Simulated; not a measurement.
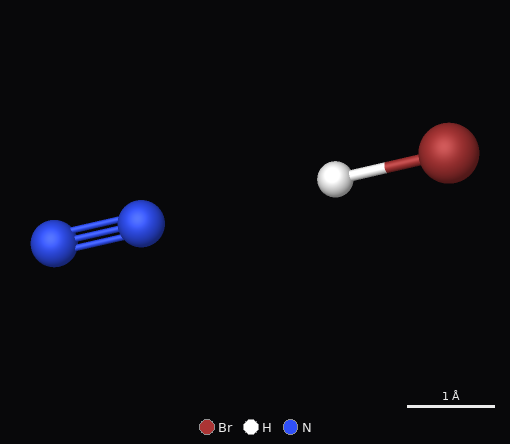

Rendered structure (ball-and-stick style). Double and triple bonds are drawn as two and three sticks.

The geometry was computed by an optimisation with PBE0-D4/def2-TZVP.

> Give the formula.

BrHN₂, 4 atoms: 1 bromine, 1 hydrogen and 2 nitrogen. Judged by distances it falls into 2 fragments: HBr, N2.

> Which point group does it belong to?

C∞v.

> How many sets of symmetry-equivalent atoms are there?

4: 1 Br, 1 H, 1 N, 1 N.

> How many bonds of each kind are drawn?

1 N–N, 1 Br–H.

> Write the SMILES.

Br.N#N

The PBE0-D4/def2-TZVP relaxation behind this (4 atoms in its input) needed 16 s of wall time on 2 threads (processor not recorded). The program was a development build.
